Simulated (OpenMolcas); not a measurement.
**CH4Si (SMILES C=[SiH2]): a chain of runs**

Wanted: the energy (UHF/STO-3G), then the energy (CASSCF(4,4)/STO-3G), then a single-point energy (CASPT2(4,4)/STO-3G), then a single-point energy (SC-NEVPT2(4,4)/STO-3G), then the energy (MRCI(4,4)/STO-3G) of CH4Si. 

Program for the calculation: OpenMolcas 26.06.

### Step 1. The molecule

CH4Si: 6 atoms, total charge 0, spin state singlet. SMILES: `C=[SiH2]`. The Si2–H6 distance was set to 2.552 Å, away from the relaxed value. At this shape a bond of the SMILES string is far longer than usual.

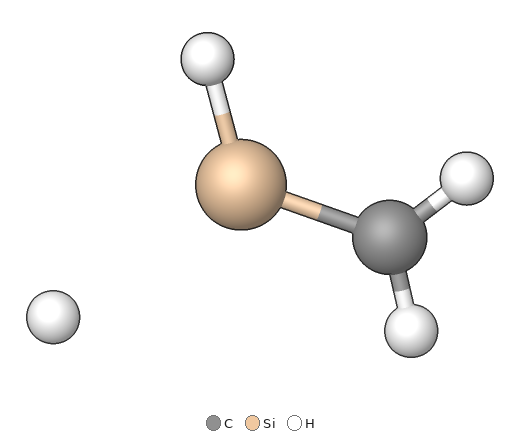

Viewed from a chosen angle; carbon grey, silicon light orange, hydrogen white.

### Step 2. A single-point energy at UHF/STO-3G (run 1)

File step1.inp:

```
>>> EXPORT MOLCAS_PRINT=2
&GATEWAY
BasLib=$CurrDir
Coord
6
bohr
C     -2.72053288    -1.93034201     0.80799776
Si    -0.16947820    -0.04265679     1.72141578
H     -3.98630923    -2.77967941     2.15580712
H     -3.14426617    -2.32907422    -1.14151930
H      0.47626012     0.55111406     4.33394325
H      2.92127092     2.04884106    -1.33282384
Basis=STO-3G
Group=NoSym
&SEWARD
&SCF
UHF
Scramble=0.25
PrOrbitals=1 1
```

The basis set STO-3G is read from a file made from the Basis Set Exchange's data (not shown).

Command:

```
$ export MOLCAS_MEM=1860
$ pymolcas step1.inp > step1.log
```

The log of the run:

```text
--- Start Module: gateway ---
[...]
--- Stop Module: gateway /rc=_RC_ALL_IS_WELL_ ---
--- Start Module: seward ---
[...]
      Basis functions           18
--- Stop Module: seward /rc=_RC_ALL_IS_WELL_ ---
--- Start Module: scf ---
[...]
       Convergence after  35 Iterations
[...]
::    Total SCF energy                               -325.0704253205
[...]
      Total spin, S                                     0.7829193152
[...]
      Total electronic charge=   24.000000
      Total            charge=   -0.000000
[...]
      Dipole Moment (debye):
      Origin of the operator (angstrom)=   -0.4948   -0.3233    0.7443
                   X=  5.0658E-01               Y=  3.5320E-01               Z=  1.0986E-01           Total=  6.2725E-01
      Quadrupole Moment (debye*angstrom):
[...]
--- Stop Module: scf /rc=_RC_ALL_IS_WELL_ ---
[...]
```

Wall time 2.2 s (1 thread of Arm Neoverse V1, shared host); peak memory 0.37 GiB.

### Step 3. A single-point energy at CASSCF(4,4)/STO-3G (run 2)

File step2.input:

```
&GATEWAY
BasLib = $CurrDir
Coord
6
bohr
C     -2.72053288    -1.93034201     0.80799776
Si    -0.16947820    -0.04265679     1.72141578
H     -3.98630923    -2.77967941     2.15580712
H     -3.14426617    -2.32907422    -1.14151930
H      0.47626012     0.55111406     4.33394325
H      2.92127092     2.04884106    -1.33282384
Basis = STO-3G
Group = NoSym
&SEWARD
&RASSCF
FileOrb = $CurrDir/step1.UnaOrb
Spin = 1
Nactel = 4 0 0
Inactive = 10
Ras2 = 4
OrbListing = Nothing
OrbAppear = Compact
```

The basis set STO-3G is read from a file made from the Basis Set Exchange's data (not shown).

Command:

```
$ export MOLCAS_MEM=1860
$ pymolcas step2.input > step2.log
```

The log of the run:

```text
--- Start Module: gateway ---
[...]
--- Stop Module: gateway /rc=_RC_ALL_IS_WELL_ ---
--- Start Module: seward ---
[...]
      Basis functions           18
--- Stop Module: seward /rc=_RC_ALL_IS_WELL_ ---
--- Start Module: rasscf ---
[...]
      Number of active orbitals                  4
[...]
      Spin quantum number                      0.0
[...]
      Active orbitals                            4
[...]
      Number of CSFs                            20
[...]
      Number of root(s) required                 1
[...]
      Convergence after 11 iterations
[...]
      printout of CI-coefficients larger than  0.05 for root  1
      energy=    -325.135005
      conf/sym  1111     Coeff  Weight
             1  2200  -0.84105 0.70736
             6  2020   0.41419 0.17155
            10  udud   0.13921 0.01938
            14  0202   0.27924 0.07797
            15  uudd  -0.06510 0.00424
            20  0022  -0.13948 0.01945
      Natural orbitals and occupation numbers for root  1
      sym 1:   1.781473   1.594340   0.405684   0.218503
      ************************************************************************************************************************
      *                                                    Final results                                                     *
[...]
::    RASSCF root number  1 Total energy:   -325.13500508
[...]
      Total electronic charge=   24.000000
      Total            charge=   -0.000000
[...]
      Dipole Moment (debye):
      Origin of the operator (angstrom)=   -0.4948   -0.3233    0.7443
                   X=  4.8613E-01               Y=  3.4937E-01               Z= -3.3988E-02           Total=  5.9962E-01
      Quadrupole Moment (debye*angstrom):
[...]
--- Stop Module: rasscf /rc=_RC_ALL_IS_WELL_ ---
[...]
```

Run time: 1.8 s. Hardware: 1 thread of Arm Neoverse V1, shared host; peak memory 0.37 GiB.

### Step 4. A single-point energy at CASPT2(4,4)/STO-3G (run 3)

File step3.inp:

```
>>> EXPORT MOLCAS_PRINT=2

&GATEWAY
  BasLib
  $CurrDir
  Coord
  6
  bohr
  C     -2.72053288    -1.93034201     0.80799776
  Si    -0.16947820    -0.04265679     1.72141578
  H     -3.98630923    -2.77967941     2.15580712
  H     -3.14426617    -2.32907422    -1.14151930
  H      0.47626012     0.55111406     4.33394325
  H      2.92127092     2.04884106    -1.33282384
  Basis
  STO-3G
  Group
  NoSym

&SEWARD

&RASSCF
  FileOrb
  $CurrDir/step2.RasOrb
  Spin
  1
  Nactel
  4 0 0
  Inactive
  10
  Ras2
  4
  OrbListing
  Nothing
  OrbAppear
  Compact

&CASPT2
  Imaginary
  0.1
  Frozen
  6
```

The basis set STO-3G is read from a file made from the Basis Set Exchange's data (not shown).

Command:

```
$ export MOLCAS_MEM=1860
$ pymolcas step3.inp > step3.log
```

The log of the run:

```text
--- Start Module: gateway ---
[...]
--- Stop Module: gateway /rc=_RC_ALL_IS_WELL_ ---
[...]
      Basis functions           18
[...]
--- Start Module: rasscf ---
[...]
      Number of active orbitals                  4
[...]
      Spin quantum number                      0.0
[...]
      Active orbitals                            4
[...]
      Number of CSFs                            20
[...]
      Number of root(s) required                 1
[...]
      Convergence after  4 iterations
[...]
      printout of CI-coefficients larger than  0.05 for root  1
      energy=    -325.135005
      conf/sym  1111     Coeff  Weight
             1  2200  -0.84105 0.70736
             6  2020   0.41419 0.17155
            10  udud   0.13921 0.01938
            14  0202   0.27924 0.07797
            15  uudd  -0.06510 0.00424
            20  0022  -0.13948 0.01945
      Natural orbitals and occupation numbers for root  1
      sym 1:   1.781473   1.594340   0.405684   0.218504
      ************************************************************************************************************************
      *                                                    Final results                                                     *
[...]
::    RASSCF root number  1 Total energy:   -325.13500508
[...]
      Total electronic charge=   24.000000
      Total            charge=   -0.000000
[...]
      Dipole Moment (debye):
      Origin of the operator (angstrom)=   -0.4948   -0.3233    0.7443
                   X=  4.8614E-01               Y=  3.4938E-01               Z= -3.3980E-02           Total=  5.9963E-01
      Quadrupole Moment (debye*angstrom):
[...]
--- Stop Module: rasscf /rc=_RC_ALL_IS_WELL_ ---
--- Start Module: caspt2 ---
[...]
 ###    WARNING: User changed nr of frozen orbitals.                         ###
 ###############################################################################
[...]
      E2 (Variational):          -0.0718652017
      Total energy:            -325.2068702789
[...]
      Reference weight:           0.96496
[...]
::    CASPT2 Root  1     Total energy:   -325.20687028
[...]
--- Stop Module: caspt2 /rc=_RC_ALL_IS_WELL_ ---
[...]
```

It took 1.7 s on 1 thread of Arm Neoverse V1, shared host; peak memory 0.37 GiB.

### Step 5. A single-point energy at SC-NEVPT2(4,4)/STO-3G (run 4)

File step4.inp:

```
&GATEWAY
 BasLib=$CurrDir
 Coord
 6
 bohr
 C     -2.72053288    -1.93034201     0.80799776
 Si    -0.16947820    -0.04265679     1.72141578
 H     -3.98630923    -2.77967941     2.15580712
 H     -3.14426617    -2.32907422    -1.14151930
 H      0.47626012     0.55111406     4.33394325
 H      2.92127092     2.04884106    -1.33282384
 Basis=STO-3G
 Group=NoSym

&SEWARD

&RASSCF
 FileOrb=$CurrDir/step2.RasOrb
 Spin=1
 Nactel=4 0 0
 Inactive=10
 Ras2=4
 OrbListing=Nothing
 OrbAppear=Compact

&CASPT2
 SC-NEVPT2
 Frozen=6
```

The basis set STO-3G is read from a file made from the Basis Set Exchange's data (not shown).

Command:

```
$ export MOLCAS_MEM=1860
$ pymolcas step4.inp > step4.log
```

The log of the run:

```text
--- Start Module: gateway ---
[...]
--- Stop Module: gateway /rc=_RC_ALL_IS_WELL_ ---
[...]
      Basis functions           18
[...]
--- Start Module: rasscf ---
[...]
      Number of active orbitals                  4
[...]
      Spin quantum number                      0.0
[...]
      Active orbitals                            4
[...]
      Number of CSFs                            20
[...]
      Number of root(s) required                 1
[...]
      Convergence after  4 iterations
[...]
      printout of CI-coefficients larger than  0.05 for root  1
      energy=    -325.135005
      conf/sym  1111     Coeff  Weight
             1  2200  -0.84105 0.70736
             6  2020   0.41419 0.17155
            10  udud   0.13921 0.01938
            14  0202   0.27924 0.07797
            15  uudd  -0.06510 0.00424
            20  0022  -0.13948 0.01945
      Natural orbitals and occupation numbers for root  1
      sym 1:   1.781473   1.594340   0.405684   0.218504
      ************************************************************************************************************************
      *                                                    Final results                                                     *
[...]
::    RASSCF root number  1 Total energy:   -325.13500508
[...]
      Total electronic charge=   24.000000
      Total            charge=   -0.000000
[...]
      Dipole Moment (debye):
      Origin of the operator (angstrom)=   -0.4948   -0.3233    0.7443
                   X=  4.8614E-01               Y=  3.4938E-01               Z= -3.3980E-02           Total=  5.9963E-01
      Quadrupole Moment (debye*angstrom):
[...]
--- Stop Module: rasscf /rc=_RC_ALL_IS_WELL_ ---
--- Start Module: caspt2 ---
[...]
 ###    WARNING: User changed nr of frozen orbitals.                         ###
 ###############################################################################
[...]
      E2 (Variational):          -0.0714191631
[...]
      E2 (Variational):          -0.0712123980
      Total energy:            -325.2062174752
[...]
      Reference weight:           0.96570
[...]
::    SC-NEVPT2 Root  1     Total energy:   -325.20621748
[...]
--- Stop Module: caspt2 /rc=_RC_ALL_IS_WELL_ ---
[...]
```

Wall time 1.7 s (1 thread of Arm Neoverse V1, shared host); peak memory 0.37 GiB.

### Step 6. A single-point energy at MRCI(4,4)/STO-3G (run 5)

File step5.inp:

```
* CH4Si MRCI

&GATEWAY
 BASLIB = $CurrDir
 COORD
 6
 bohr
 C     -2.72053288    -1.93034201     0.80799776
 Si    -0.16947820    -0.04265679     1.72141578
 H     -3.98630923    -2.77967941     2.15580712
 H     -3.14426617    -2.32907422    -1.14151930
 H      0.47626012     0.55111406     4.33394325
 H      2.92127092     2.04884106    -1.33282384
 BASIS = STO-3G
 GROUP = NoSym

&SEWARD

&RASSCF
 FILEORB = $CurrDir/step2.RasOrb
 SPIN = 1
 NACTEL = 4 0 0
 INACTIVE = 10
 RAS2 = 4
 ORBLISTING = Nothing
 ORBAPPEAR = Compact

&MOTRA
 LUMORB
 FROZEN = 6

&GUGA
 ELECTRONS = 12
 SPIN = 1
 INACTIVE = 4
 ACTIVE = 4
 CIALL = 1

&MRCI
 SDCI
```

The basis set STO-3G is read from a file made from the Basis Set Exchange's data (not shown).

Command:

```
$ export MOLCAS_MEM=1860
$ pymolcas step5.inp > step5.log
```

The log of the run:

```text
--- Start Module: gateway ---
[...]
--- Stop Module: gateway /rc=_RC_ALL_IS_WELL_ ---
[...]
      Basis functions           18
[...]
      Number of active orbitals                  4
[...]
      Spin quantum number                      0.0
[...]
      Active orbitals                            4
[...]
      Number of CSFs                            20
[...]
      Number of root(s) required                 1
[...]
      Convergence after  4 iterations
[...]
      printout of CI-coefficients larger than  0.05 for root  1
      energy=    -325.135005
      conf/sym  1111     Coeff  Weight
             1  2200  -0.84105 0.70736
             6  2020   0.41419 0.17155
            10  udud   0.13921 0.01938
            14  0202   0.27924 0.07797
            15  uudd  -0.06510 0.00424
            20  0022  -0.13948 0.01945
      Natural orbitals and occupation numbers for root  1
      sym 1:   1.781473   1.594340   0.405684   0.218504
      ************************************************************************************************************************
      *                                                    Final results                                                     *
[...]
::    RASSCF root number  1 Total energy:   -325.13500508
[...]
      Dipole Moment (debye):
      Origin of the operator (angstrom)=   -0.4948   -0.3233    0.7443
                   X=  4.8614E-01               Y=  3.4938E-01               Z= -3.3980E-02           Total=  5.9963E-01
      Quadrupole Moment (debye*angstrom):
[...]
      *** WARNING: Default frozen orbitals is overwritten by user input.
      *** Default values:   3
[...]
--- Start Module: guga ---
[...]
--- Stop Module: guga /rc=_RC_ALL_IS_WELL_ ---
--- Start Module: mrci ---
[...]
       (But an ACPF correction will be computed)
       USE THE DEFAULT ACPF G-VALUE GFAC=  0.16666666666666666
[...]
                      CI ENERGY:  -325.22859755
[...]
                ACPF CORRECTION:    -0.00503004
[...]
      Total electronic charge=   24.000000
      Total            charge=    0.000000
[...]
     ACPF CORRECTION:     -0.00503004
[...]
  CI State   1     Total energy:   -325.22859755     QDav:     -0.00610163     QACPF:     -0.00503004
[...]
--- Stop Module: mrci /rc=_RC_ALL_IS_WELL_ ---
[...]
```

Wall time 2.1 s (1 thread of Arm Neoverse V1, shared host); peak memory 0.37 GiB.

### Step 7. Results

```
                                                    quantity          value
                             run 1, UHF/STO-3G: total energy  -325.07043 Eh
                            run 1, UHF/STO-3G: dipole moment         0.63 D
                              run 1, UHF/STO-3G: HOMO energy       -4.71 eV
                              run 1, UHF/STO-3G: LUMO energy        5.46 eV
                            run 1, UHF/STO-3G: HOMO–LUMO gap       10.17 eV
                                     run 1, UHF/STO-3G: ⟨S²⟩          1.396
                     run 2, CASSCF(4,4)/STO-3G: total energy  -325.13501 Eh
   run 2, CASSCF(4,4)/STO-3G: dipole moment (CASSCF density)         0.60 D
                     run 3, CASPT2(4,4)/STO-3G: total energy  -325.20687 Eh
   run 3, CASPT2(4,4)/STO-3G: dipole moment (CASSCF density)         0.60 D
                  run 4, SC-NEVPT2(4,4)/STO-3G: total energy  -325.20622 Eh
run 4, SC-NEVPT2(4,4)/STO-3G: dipole moment (CASSCF density)         0.60 D
                       run 5, MRCI(4,4)/STO-3G: total energy  -325.22860 Eh
     run 5, MRCI(4,4)/STO-3G: dipole moment (CASSCF density)         0.60 D
```

**Reading.** ⟨S²⟩ (run 1, UHF/STO-3G) is 1.40 where a pure singlet has 0.00: the reference is spin-contaminated. Mulliken charges (run 5, MRCI(4,4)/STO-3G) of the CASSCF density run from -0.34 on C1 to +0.45 on Si2; they depend strongly on the basis.
